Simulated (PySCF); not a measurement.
# C3H11NSi2: NMR shifts, electronic excitations and K edges in gas and solvents

Aim: compute the NMR shifts, electronic excitations and K edges of C3H11NSi2 (`CN[SiH2]/C=C/[SiH3]`), and see what a dielectric continuum does where one was used.

The runs use PySCF 2.14.0, with density-fitted response routines of our own; the level of theory stands in each step. All values are computed, except where a source is named. Atoms count from 0, in the outputs and in this text.

## Step 1: The starting structure

17 atoms, charge 0, multiplicity 1; geometry from: GFN2-xTB.

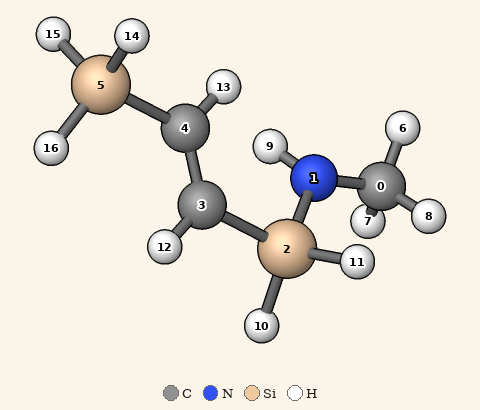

As it starts; carbon grey, nitrogen blue, silicon light orange, hydrogen white, atoms numbered.

## Step 2: Relaxing the molecule at PBE0-D3(BJ)/def2-SVP

Job settings and geometry (Å):

```
{"job": {"xc": "PBE0", "basis": "def2-SVP", "d3": "d3bj", "grid": 1, "kind": "geom"}, "charge": 0, "multiplicity": 1}
C     -3.036797     0.760879     0.126138
N     -1.663302     0.322820     0.123043
Si    -0.907163    -0.397109    -1.242549
C      0.897028    -0.634823    -0.765870
C      1.546199     0.025631     0.190257
Si     3.353490    -0.204741     0.652744
H     -3.182981     1.541765     0.875700
H     -3.740391    -0.053598     0.334479
H     -3.274388     1.170410    -0.852946
H     -1.373748     0.007014     1.037112
H     -1.454927    -1.701677    -1.666392
H     -1.072997     0.560223    -2.342859
H      1.448039    -1.365790    -1.346055
H      0.988228     0.763142     0.757943
H      4.095281     1.030594     0.380732
H      3.445097    -0.503209     2.086737
H      3.926334    -1.309500    -0.118333
```

Log:

```text
step   0  E = -753.89848173  max force = 0.014973
step   1  E = -753.90220129  max force = 0.004358
step   2  E = -753.90240909  max force = 0.001880
step   3  E = -753.90248957  max force = 0.000986
step   4  E = -753.90255230  max force = 0.001290
step   5  E = -753.90262884  max force = 0.001224
step   6  E = -753.90268084  max force = 0.000651
step   7  E = -753.90270078  max force = 0.000261
step   8  E = -753.90270744  max force = 0.000179
optimisation converged
```

Wall time 3.2 min (1 thread, shared host).

The steps of the relaxation:

```csv
step,energy from step 0 (eV),largest force component (eV/Å)
0,0.0000,0.7699
1,-0.1012,0.2241
2,-0.1069,0.0967
3,-0.1091,0.0507
4,-0.1108,0.0663
5,-0.1128,0.0629
6,-0.1143,0.0335
7,-0.1148,0.0134
8,-0.1150,0.0092
```

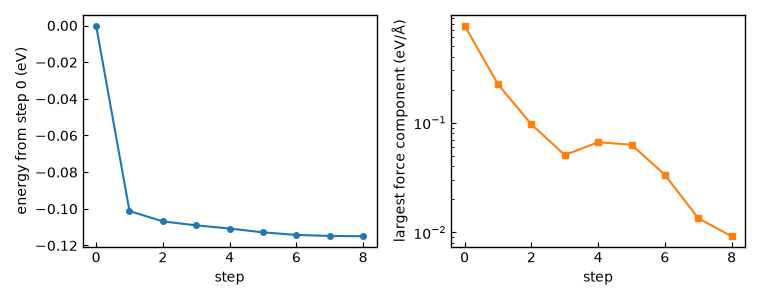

Energy and largest force along the relaxation.

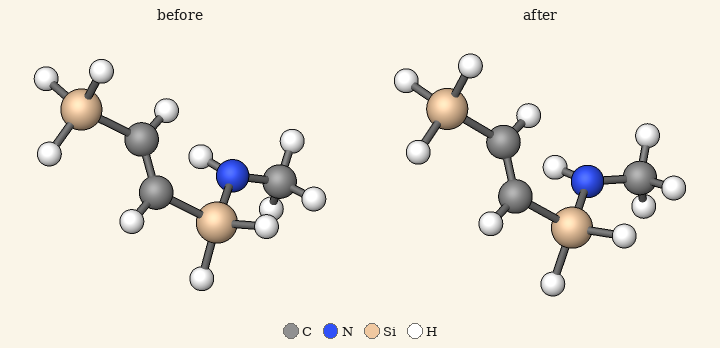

Before and after, at one scale.

Close pairs (by a distance rule), those that changed most:

```
   bond  before (Å)  after (Å)  change (Å)
Si5–H16       1.464      1.495      +0.031
Si5–H14       1.466      1.496      +0.030
Si5–H15       1.468      1.497      +0.029
Si2–H11       1.468      1.497      +0.029
Si2–H10       1.477      1.504      +0.027
 C3–H12       1.084      1.100      +0.016
 C4–H13       1.085      1.101      +0.016
  C3–C4       1.331      1.346      +0.014
```

The end geometry stands in the next job.

```csv
at the end point,value
point group (found at 0.08 Å tolerance),C1
"rotational constants (GHz, main isotopes)","5.379, 0.823, 0.735"
dipole moment (D),1.30
```

## Step 3: NMR shieldings: PBE0/pcSseg-1 in benzene

Job settings and geometry (Å):

```
{"job": {"kind": "nmr", "xc": "PBE0", "basis": "pcSseg-1", "solvent": "benzene", "pop": true}, "charge": 0, "multiplicity": 1}
C     -3.078398     0.821329    -0.083048
N     -1.832775     0.092267    -0.055780
Si    -1.052112    -0.604626    -1.434856
C      0.780331    -0.727642    -1.052898
C      1.365788    -0.016206    -0.072325
Si     3.185007    -0.110518     0.357576
H     -3.124841     1.561275     0.733576
H     -3.980529     0.183651    -0.005070
H     -3.161253     1.383264    -1.026429
H     -1.635182    -0.337770     0.842153
H     -1.522641    -1.974446    -1.839306
H     -1.335146     0.305252    -2.589626
H      1.398208    -1.415763    -1.648537
H      0.725983     0.664930     0.509225
H      3.839134     1.226266     0.200981
H      3.373338    -0.535897     1.780449
H      3.855262    -1.096923    -0.543308
```

Level: GIAO PBE0/pcSseg-1 NMR shielding, non-relativistic, IEF-PCM benzene.

Log:

```text
coarse grid: 14392 points
cycle   1  E = -754.0817714992  dE =  1.952e-01  |g| = 4.248e-01  |ddm| = 3.564e+00
cycle   2  E = -754.0586711254  dE =  2.310e-02  |g| = 5.319e-01  |ddm| = 8.872e-01
cycle   3  E = -754.1249928265  dE = -6.632e-02  |g| = 5.540e-02  |ddm| = 5.457e-01
cycle   4  E = -754.1254792183  dE = -4.864e-04  |g| = 2.676e-02  |ddm| = 6.285e-02
cycle   5  E = -754.1256452574  dE = -1.660e-04  |g| = 5.026e-03  |ddm| = 2.495e-02
cycle   6  E = -754.1256502932  dE = -5.036e-06  |g| = 2.423e-03  |ddm| = 5.900e-03
final grid: 127560 points
cycle   7  E = -754.1583680564  dE = -1.812e-05  |g| = 8.013e-03  |ddm| = 2.210e-02
cycle   8  E = -754.1583524349  dE =  1.562e-05  |g| = 1.129e-02  |ddm| = 1.683e-02
cycle   9  E = -754.1583838212  dE = -3.139e-05  |g| = 1.297e-03  |ddm| = 9.780e-03
cycle  10  E = -754.1583842332  dE = -4.120e-07  |g| = 2.825e-04  |ddm| = 1.137e-03
cycle  11  E = -754.1583842517  dE = -1.852e-08  |g| = 9.556e-05  |ddm| = 2.990e-04
cycle  12  E = -754.1583842536  dE = -1.844e-09  |g| = 2.476e-05  |ddm| = 8.293e-05
cycle  13  E = -754.1583842537  dE = -1.378e-10  |g| = 4.910e-06  |ddm| = 3.013e-05
converged SCF energy = -754.1583842537

GIAO shielding tensors (ppm)
atom      isotropic    diamagn.    paramagn.     s11        s22        s33       span
  0 C      151.864     237.711     -85.847    128.683    140.910    185.999     57.316
  1 N      254.181     326.734     -72.554    217.672    245.354    299.516     81.844
  2 Si     390.085     881.914    -491.829    350.765    361.920    457.570    106.805
  3 C       22.508     261.434    -238.926   -105.367     15.356    157.536    262.902
  4 C       30.866     260.329    -229.463    -99.469      9.473    182.593    282.062
  5 Si     417.509     879.406    -461.896    364.921    419.720    467.886    102.965
  6 H       28.350      27.300       1.050     23.143     26.495     35.411     12.268
  7 H       28.440      25.117       3.323     23.155     26.219     35.946     12.791
  8 H       28.681      27.246       1.435     24.791     26.840     34.411      9.620
  9 H       31.708      36.270      -4.562     22.498     30.933     41.694     19.196
 10 H       26.415      29.397      -2.983     22.748     24.639     31.858      9.110
 11 H       26.507      30.017      -3.510     24.099     24.971     30.450      6.351
 12 H       24.102      32.273      -8.171     20.687     24.096     27.523      6.836
 13 H       23.979      35.758     -11.779     19.835     22.451     29.650      9.815
 14 H       26.976      27.832      -0.855     24.160     25.215     31.554      7.394
 15 H       27.007      28.148      -1.141     24.141     25.379     31.502      7.361
 16 H       27.206      28.180      -0.975     24.256     26.269     31.092      6.835
```

Run time: 50 s. Hardware: 1 thread, shared host.

Shifts follow as δ = σ(reference) − σ, with reference shieldings (ppm) from runs at the same level and on the same kind of geometry: ¹H TMS 31.25, ¹³C TMS 184.9, ²⁹Si TMS 351.9, ¹⁵N NH3 267.0. The references are single molecules in the same continuum, so shifts against H2O, NH3, PH3, H3PO4 or CFCl3 are not on the usual liquid scales and can be off by tens of ppm. Atoms listed in one row are averaged.

```csv
atoms,environment,σ (ppm),δ (ppm)
C3,alkene CH,22.5,162.4
C4,alkene CH,30.9,154.0
C0,methyl carbon bonded to N,151.9,33.0
H13,hydrogen on an alkene CH,23.98,7.28
H12,hydrogen on an alkene CH,24.10,7.15
"H10, H11","hydrogen on a silicon bonded to C, N",26.46,4.79
"H14, H15, H16",hydrogen on a silicon bonded to C,27.06,4.19
"H6, H7, H8",hydrogen on a methyl carbon bonded to N,28.49,2.76
H9,"hydrogen on a nitrogen bonded to C, Si",31.71,-0.45
N1,"nitrogen bonded to C, Si, H",254.2,12.9
Si2,"silicon bonded to C, N, 2 H",390.1,-38.2
Si5,"silicon bonded to C, 3 H",417.5,-65.6
```

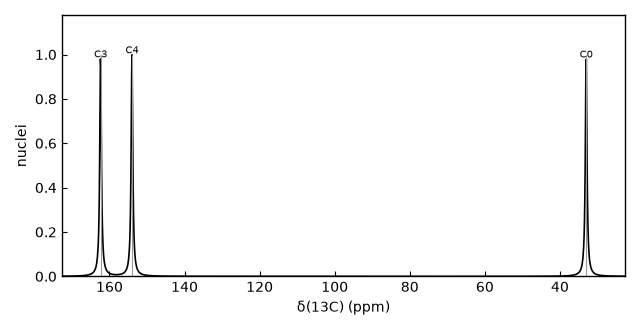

¹³C lines at the computed shifts, without couplings. Lines are broadened to a width of 0.52 ppm (Lorentzian).

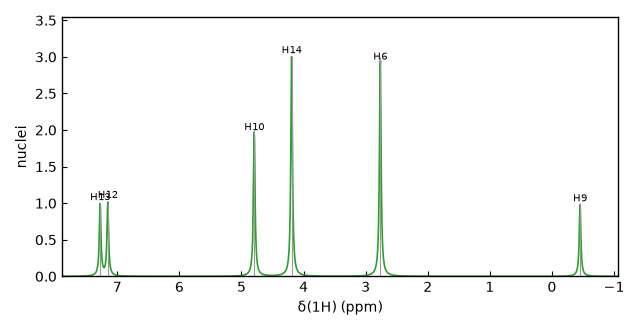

¹H lines at the computed shifts, without couplings. Lines are broadened to a width of 0.03 ppm (Lorentzian).

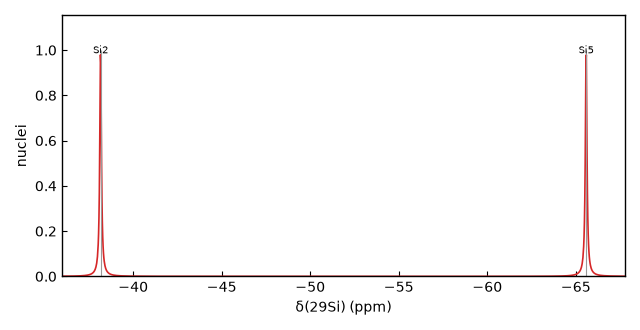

²⁹Si lines at the computed shifts, without couplings. Lines are broadened to a width of 0.11 ppm (Lorentzian).

Charges from the same density, by scheme (e):

```
atoms  Mulliken    IAO  Hirshfeld  ESP fit
   C0     -0.10  -0.29      -0.07    -0.18
   N1     -0.71  -0.67      -0.24    -0.52
  Si2      0.82   0.88       0.36     0.57
   C3     -0.42  -0.41      -0.13    -0.42
   C4     -0.41  -0.40      -0.13    -0.16
  Si5      0.54   0.59       0.31     0.39
```

ESP fit charges:

C0 -0.18; N1 -0.52; Si2 0.57; C3 -0.42; C4 -0.16; Si5 0.39; H6 0.09; H7 0.08; H8 0.11; H9 0.32; H10 -0.16; H11 -0.11; H12 0.20; H13 0.10; H14 -0.10; H15 -0.11; H16 -0.10

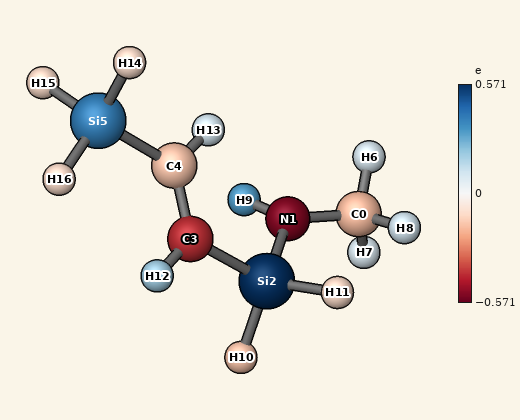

ESP fit charges, as colours on the atoms.

Mayer bond orders: C0–N1 0.97, N1–Si2 1.00, Si2–C3 0.88, C3–C4 1.92, C4–Si5 0.90.

## Step 4: NMR shieldings: PBE0/pcSseg-1 in tetrahydrofuran

Same as in step 3 but for these lines:

```diff
@@ -1,2 +1,2 @@
-{"job": {"kind": "nmr", "xc": "PBE0", "basis": "pcSseg-1", "solvent": "benzene", "pop": true}, "charge": 0, "multiplicity": 1}
+{"job": {"kind": "nmr", "xc": "PBE0", "basis": "pcSseg-1", "solvent": "tetrahydrofuran", "pop": false}, "charge": 0, "multiplicity": 1}
 C     -3.078398     0.821329    -0.083048
```

With the program's defaults for keys left out, this is: GIAO PBE0/pcSseg-1 NMR shielding, non-relativistic, IEF-PCM tetrahydrofuran.

Log:

```text
coarse grid: 14392 points
cycle   1  E = -754.0836713028  dE =  1.935e-01  |g| = 4.219e-01  |ddm| = 3.563e+00
cycle   2  E = -754.0622748581  dE =  2.140e-02  |g| = 5.238e-01  |ddm| = 8.756e-01
cycle   3  E = -754.1263793275  dE = -6.410e-02  |g| = 5.435e-02  |ddm| = 5.279e-01
cycle   4  E = -754.1268366698  dE = -4.573e-04  |g| = 2.645e-02  |ddm| = 6.089e-02
cycle   5  E = -754.1270001166  dE = -1.634e-04  |g| = 4.314e-03  |ddm| = 2.413e-02
cycle   6  E = -754.1270039793  dE = -3.863e-06  |g| = 1.850e-03  |ddm| = 5.113e-03
final grid: 127560 points
cycle   7  E = -754.1597133603  dE = -1.955e-05  |g| = 7.557e-03  |ddm| = 2.189e-02
cycle   8  E = -754.1597028901  dE =  1.047e-05  |g| = 1.004e-02  |ddm| = 1.560e-02
cycle   9  E = -754.1597275027  dE = -2.461e-05  |g| = 1.070e-03  |ddm| = 8.762e-03
cycle  10  E = -754.1597277672  dE = -2.646e-07  |g| = 2.674e-04  |ddm| = 9.425e-04
cycle  11  E = -754.1597277841  dE = -1.685e-08  |g| = 8.429e-05  |ddm| = 2.581e-04
cycle  12  E = -754.1597277855  dE = -1.427e-09  |g| = 2.763e-05  |ddm| = 7.730e-05
cycle  13  E = -754.1597277857  dE = -1.698e-10  |g| = 4.503e-06  |ddm| = 3.086e-05
converged SCF energy = -754.1597277857

GIAO shielding tensors (ppm)
atom      isotropic    diamagn.    paramagn.     s11        s22        s33       span
  0 C      152.065     237.800     -85.735    128.912    141.043    186.239     57.327
  1 N      254.777     326.899     -72.122    218.518    246.699    299.115     80.597
  2 Si     390.274     881.928    -491.655    350.481    362.079    458.261    107.779
  3 C       22.240     261.518    -239.278   -105.373     14.097    157.997    263.370
  4 C       30.626     260.341    -229.715    -99.462      8.725    182.615    282.077
  5 Si     417.584     879.411    -461.827    365.074    419.917    467.760    102.686
  6 H       28.325      27.244       1.081     23.116     26.461     35.399     12.283
  7 H       28.422      25.079       3.343     23.137     26.188     35.940     12.803
  8 H       28.672      27.217       1.456     24.767     26.837     34.413      9.647
  9 H       31.479      36.097      -4.618     22.270     30.571     41.596     19.327
 10 H       26.449      29.477      -3.028     22.785     24.665     31.897      9.112
 11 H       26.529      30.075      -3.545     24.137     24.985     30.465      6.329
 12 H       24.038      32.207      -8.170     20.654     23.993     27.465      6.811
 13 H       23.946      35.689     -11.743     19.830     22.397     29.611      9.781
 14 H       26.995      27.863      -0.868     24.183     25.238     31.565      7.382
 15 H       27.014      28.167      -1.153     24.152     25.383     31.507      7.355
 16 H       27.205      28.198      -0.993     24.256     26.269     31.090      6.835
```

Wall time 37 s (1 thread, shared host).

This run: δ C3 163.0, C4 154.7, C0 33.2, N1 13.3, H13 7.30, H12 7.21 ppm.

## Step 5: Excited states and response: CAM-B3LYP/def2-SVPD

Same as in step 4 but for these lines:

```diff
@@ -1,2 +1,2 @@
-{"job": {"kind": "nmr", "xc": "PBE0", "basis": "pcSseg-1", "solvent": "tetrahydrofuran", "pop": false}, "charge": 0, "multiplicity": 1}
+{"job": {"kind": "uv", "xc": "CAM-B3LYP", "basis": "def2-SVPD", "dynamic": true, "nstates": 6, "ntriplets": 0}, "charge": 0, "multiplicity": 1}
 C     -3.078398     0.821329    -0.083048
```

Method: TDDFT CAM-B3LYP/def2-SVPD, vertical, gas phase, core orbitals frozen in the response.

Log:

```text
coarse grid: 14392 points
cycle   1  E = -754.1291249635  dE =  2.235e-01  |g| = 3.851e-01  |ddm| = 5.352e+00
cycle   2  E = -754.1354286339  dE = -6.304e-03  |g| = 3.793e-01  |ddm| = 1.033e+00
cycle   3  E = -754.1676867023  dE = -3.226e-02  |g| = 5.194e-02  |ddm| = 4.761e-01
cycle   4  E = -754.1682541861  dE = -5.675e-04  |g| = 2.220e-02  |ddm| = 1.139e-01
cycle   5  E = -754.1683783927  dE = -1.242e-04  |g| = 4.096e-03  |ddm| = 3.457e-02
cycle   6  E = -754.1683832849  dE = -4.892e-06  |g| = 1.113e-03  |ddm| = 8.679e-03
final grid: 127560 points
cycle   7  E = -754.2729224839  dE = -2.044e-05  |g| = 3.096e-03  |ddm| = 6.369e-02
cycle   8  E = -754.2729222879  dE =  1.960e-07  |g| = 3.345e-03  |ddm| = 1.102e-02
cycle   9  E = -754.2729249969  dE = -2.709e-06  |g| = 3.335e-04  |ddm| = 4.011e-03
cycle  10  E = -754.2729250212  dE = -2.426e-08  |g| = 1.470e-04  |ddm| = 6.526e-04
cycle  11  E = -754.2729250270  dE = -5.826e-09  |g| = 2.932e-05  |ddm| = 3.180e-04
cycle  12  E = -754.2729250273  dE = -2.312e-10  |g| = 1.300e-05  |ddm| = 8.212e-05
converged SCF energy = -754.2729250273

Static polarisability (au): isotropic 102.831, principal 80.741 97.520 130.232

Singlet excitations
state   eV       nm        f      main configurations
  1   5.5009    225.4   0.00855   H->L 0.87, H-2->L 0.09
  2   5.8911    210.5   0.00124   H-2->L 0.83
  3   6.0881    203.7   0.00753   H->L+1 0.54, H->L+2 0.29
  4   6.6009    187.8   0.51836   H-1->L 0.94
  5   6.8981    179.7   0.00878   H->L+2 0.38, H->L+5 0.17, H->L+1 0.13
  6   7.2542    170.9   0.05858   H->L+4 0.55, H->L+3 0.18, H->L+5 0.09
```

Run time: 69 s. Hardware: 1 thread, shared host.

Frontier orbitals and where they lie:

| orbital | eV | atoms |
| --- | --- | --- |
| HOMO−3 | -10.98 | Si5 34 %, H16 28 %, H15 12 % |
| HOMO−2 | -9.66 | C4 23 %, C3 23 %, Si5 14 % |
| HOMO−1 | -9.18 | C3 33 %, C4 33 %, Si5 8 % |
| HOMO | -8.20 | N1 55 %, C0 12 %, Si2 10 % |
| LUMO | 0.20 | C3 31 %, C4 30 %, Si2 12 % |
| LUMO+1 | 1.09 | Si5 23 %, Si2 17 %, C4 9 % |
| LUMO+2 | 1.40 | Si5 23 %, C0 16 %, Si2 9 % |

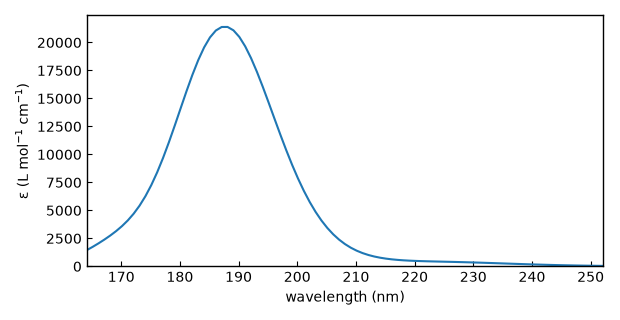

Absorption spectrum: each of the 6 states is a Gaussian band of 0.4 eV half-width at 1/e. Beyond the last state computed it falls off for lack of states.

Ground-state properties from the same run:

```
           property  computed
  dipole moment (D)      1.18
polarisability (Å³)     15.24
 HOMO–LUMO gap (eV)      8.41
      −ε(HOMO) (eV)      8.20
C6 with itself (au)      3740
```

## Step 6: Excited states and response: CAM-B3LYP/def2-SVPD in benzene

Same as in step 5 but for these lines:

```diff
@@ -1,2 +1,2 @@
-{"job": {"kind": "uv", "xc": "CAM-B3LYP", "basis": "def2-SVPD", "dynamic": true, "nstates": 6, "ntriplets": 0}, "charge": 0, "multiplicity": 1}
+{"job": {"kind": "uv", "xc": "CAM-B3LYP", "basis": "def2-SVPD", "solvent": "benzene", "nstates": 6, "ntriplets": 0}, "charge": 0, "multiplicity": 1}
 C     -3.078398     0.821329    -0.083048
```

Method: TDDFT CAM-B3LYP/def2-SVPD, vertical, IEF-PCM benzene (non-equilibrium linear response), core orbitals frozen in the response.

Log:

```text
coarse grid: 14392 points
cycle   1  E = -754.1311919614  dE =  2.218e-01  |g| = 3.819e-01  |ddm| = 5.353e+00
cycle   2  E = -754.1381537563  dE = -6.962e-03  |g| = 3.725e-01  |ddm| = 1.037e+00
cycle   3  E = -754.1691899025  dE = -3.104e-02  |g| = 5.108e-02  |ddm| = 4.707e-01
cycle   4  E = -754.1697326750  dE = -5.428e-04  |g| = 2.209e-02  |ddm| = 1.131e-01
cycle   5  E = -754.1698564234  dE = -1.237e-04  |g| = 3.598e-03  |ddm| = 3.446e-02
cycle   6  E = -754.1698603630  dE = -3.940e-06  |g| = 8.318e-04  |ddm| = 8.427e-03
final grid: 127560 points
cycle   7  E = -754.2743898169  dE = -2.066e-05  |g| = 2.930e-03  |ddm| = 6.390e-02
cycle   8  E = -754.2743899134  dE = -9.651e-08  |g| = 3.008e-03  |ddm| = 1.051e-02
cycle   9  E = -754.2743920914  dE = -2.178e-06  |g| = 2.996e-04  |ddm| = 3.574e-03
cycle  10  E = -754.2743921098  dE = -1.845e-08  |g| = 1.434e-04  |ddm| = 6.059e-04
cycle  11  E = -754.2743921152  dE = -5.370e-09  |g| = 1.900e-05  |ddm| = 3.005e-04
cycle  12  E = -754.2743921153  dE = -1.264e-10  |g| = 9.367e-06  |ddm| = 7.344e-05
converged SCF energy = -754.2743921153

Static polarisability (au): isotropic 116.713, principal 92.555 111.918 145.667

Singlet excitations
state   eV       nm        f      main configurations
  1   5.4572    227.2   0.01284   H->L 0.89
  2   5.8677    211.3   0.00226   H-2->L 0.86
  3   6.1050    203.1   0.01547   H->L+1 0.45, H->L+2 0.38
  4   6.4550    192.1   0.66303   H-1->L 0.94
  5   6.8596    180.7   0.01378   H->L+2 0.28, H->L+1 0.20, H->L+3 0.16
  6   7.2224    171.7   0.07867   H->L+4 0.57, H->L+3 0.14, H->L+5 0.13
```

It took 56 s on 1 thread, shared host.

In short: HOMO -8.10 eV, LUMO 0.26 eV; lowest singlet 5.46 eV.

## Step 7: TDDFT and polarisability: CAM-B3LYP/def2-SVPD in tetrahydrofuran

Same as in step 6 but for these lines:

```diff
@@ -1,2 +1,2 @@
-{"job": {"kind": "uv", "xc": "CAM-B3LYP", "basis": "def2-SVPD", "solvent": "benzene", "nstates": 6, "ntriplets": 0}, "charge": 0, "multiplicity": 1}
+{"job": {"kind": "uv", "xc": "CAM-B3LYP", "basis": "def2-SVPD", "solvent": "tetrahydrofuran", "nstates": 6, "ntriplets": 0}, "charge": 0, "multiplicity": 1}
 C     -3.078398     0.821329    -0.083048
```

With the program's defaults for keys left out, this is: TDDFT CAM-B3LYP/def2-SVPD, vertical, IEF-PCM tetrahydrofuran (non-equilibrium linear response), core orbitals frozen in the response.

Log:

```text
coarse grid: 14392 points
cycle   1  E = -754.1328875827  dE =  2.202e-01  |g| = 3.794e-01  |ddm| = 5.354e+00
cycle   2  E = -754.1404114941  dE = -7.524e-03  |g| = 3.672e-01  |ddm| = 1.048e+00
cycle   3  E = -754.1704885750  dE = -3.008e-02  |g| = 5.050e-02  |ddm| = 4.674e-01
cycle   4  E = -754.1710178092  dE = -5.292e-04  |g| = 2.203e-02  |ddm| = 1.129e-01
cycle   5  E = -754.1711415292  dE = -1.237e-04  |g| = 3.301e-03  |ddm| = 3.460e-02
cycle   6  E = -754.1711449712  dE = -3.442e-06  |g| = 6.758e-04  |ddm| = 8.459e-03
final grid: 127560 points
cycle   7  E = -754.2756662495  dE = -2.076e-05  |g| = 2.860e-03  |ddm| = 6.417e-02
cycle   8  E = -754.2756664721  dE = -2.226e-07  |g| = 2.858e-03  |ddm| = 1.032e-02
cycle   9  E = -754.2756684320  dE = -1.960e-06  |g| = 2.870e-04  |ddm| = 3.418e-03
cycle  10  E = -754.2756684484  dE = -1.640e-08  |g| = 1.430e-04  |ddm| = 5.935e-04
cycle  11  E = -754.2756684536  dE = -5.232e-09  |g| = 1.599e-05  |ddm| = 2.981e-04
cycle  12  E = -754.2756684538  dE = -1.155e-10  |g| = 5.838e-06  |ddm| = 6.885e-05
converged SCF energy = -754.2756684538

Static polarisability (au): isotropic 130.555, principal 106.152 126.296 159.218

Singlet excitations
state   eV       nm        f      main configurations
  1   5.4362    228.1   0.01140   H->L 0.90
  2   5.8589    211.6   0.00174   H-2->L 0.88
  3   6.1364    202.0   0.01560   H->L+2 0.43, H->L+1 0.39
  4   6.4819    191.3   0.64379   H-1->L 0.94
  5   6.8470    181.1   0.01428   H->L+1 0.25, H->L+2 0.22, H->L+3 0.19
  6   7.2266    171.6   0.07593   H->L+4 0.57, H->L+5 0.14, H->L+3 0.13
```

Run time: 51 s. Hardware: 1 thread, shared host.

This run: HOMO -8.06 eV, LUMO 0.27 eV; lowest singlet 5.44 eV.

(Continued in part 2 of 2.)
